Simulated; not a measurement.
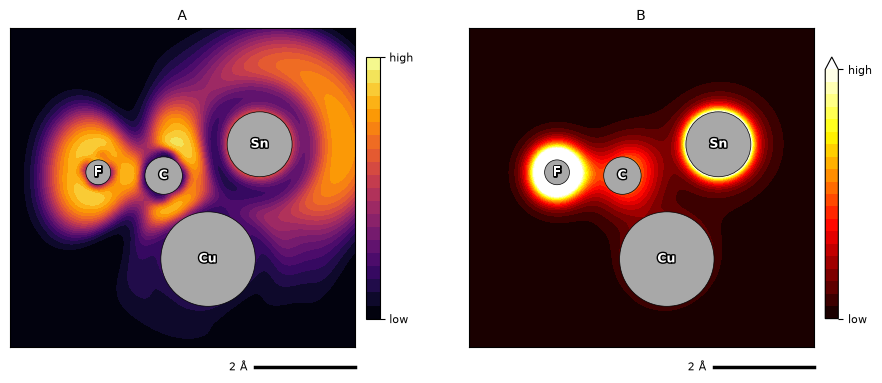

CCuFSn (SMILES F[C]1=[Sn+][Cu-]1): 2 fields on the molecular plane, with unlabelled colour scales. Grey discs cover the atomic cores.

Geometry: r2SCAN-D4/def2-SVP; core potentials replace the inner electrons of Sn.

All numbers below come from an electronic-structure code, isolated molecule in a Gaussian basis; Kohn-Sham density functional theory, functional PBE0.

**The panels show electron density and electron localisation function in some order. Assign them.**

Panel A: electron localisation function. Panel B: electron density. From the grid: C–F (1.32 Å): the density is about 2.4 e/Å³ at the midpoint; the ELF peaks at about 0.85 between the atoms: a polar covalent bond. C–Cu (1.90 Å): ρ at the midpoint is about 0.8 e/Å³; the ELF peaks at about 0.80 in the valence shell of C, 0.6 Å from its nucleus, and is about 0.35 at the midpoint.

Run time: the run behind this (4 atoms in its input) took 7.2 s on one thread of Intel Xeon 6975P-C (Granite Rapids). The host was shared, and the program was a development build.
